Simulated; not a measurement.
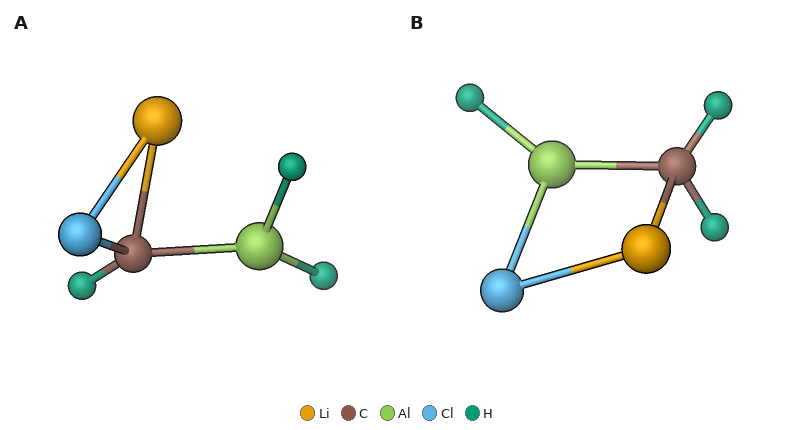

2 stationary structures of one formula. Geometries: PBE0-D4/def2-TZVP. Electronic energies: RHF-CCSD(T) (frozen core)/def2-TZVPP, without zero-point energy. No frequency run is at hand to confirm each as a minimum. Each is one conformer, not always the lowest.

Question: Which structure is the most stable?

Answer: B is lowest (C1); A lies 2.418 eV above it (C1).

Timing: of two timed runs behind this (CCSD(T)/def2-TZVPP; inputs of 7 atoms), the shorter took 27 s of wall time and the longer 29 s, on 2 threads of Arm Neoverse V2. The hosts were shared, and the program was a development build.
